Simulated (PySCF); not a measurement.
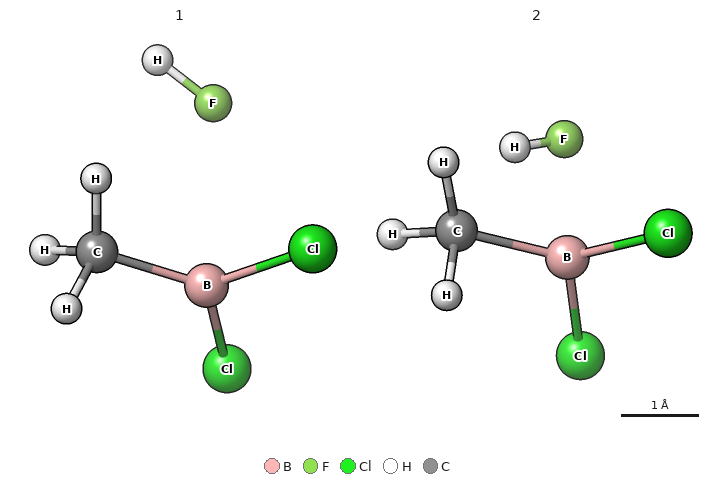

Two geometries of CH$_{4}$BCl$_{2}$F (started from a transition state, displaced along its imaginary mode), drawn at one scale. One is the start of a relaxation, the other its converged end. A ball-and-stick model, seen at a tilt.

Theory: RKS PBE0-D4/def2-TZVP, density fitting in PySCF 2.14.0. 

> Which one is relaxed?

Structure 1 is the relaxed one. The energy falls by 2.141 eV in 45 geometry steps. An H atom moves most after the best rigid fit: 1.38 Å. Largest moves by element: H 1.38 Å, F 0.60 Å, B 0.46 Å, C 0.35 Å, Cl 0.23 Å. Near-neighbour distances that change, for instance: B–H 1.721 → 3.461 Å, B–F 1.862 → 2.913 Å, F–H 0.761 → 0.921 Å, C–H 1.073 → 1.097 Å. Bond angles that change, for instance: B–C–H 96.6° → 107.9°, B–C–H 119.5° → 112.3°, Cl–B–C 117.2° → 121.0°.

Time and hardware: the PBE0-D4/def2-TZVP run behind this (9 atoms in its input) needed 16 min of wall time on 4 threads of Intel Xeon at 2.5 GHz. The host was shared with other jobs.
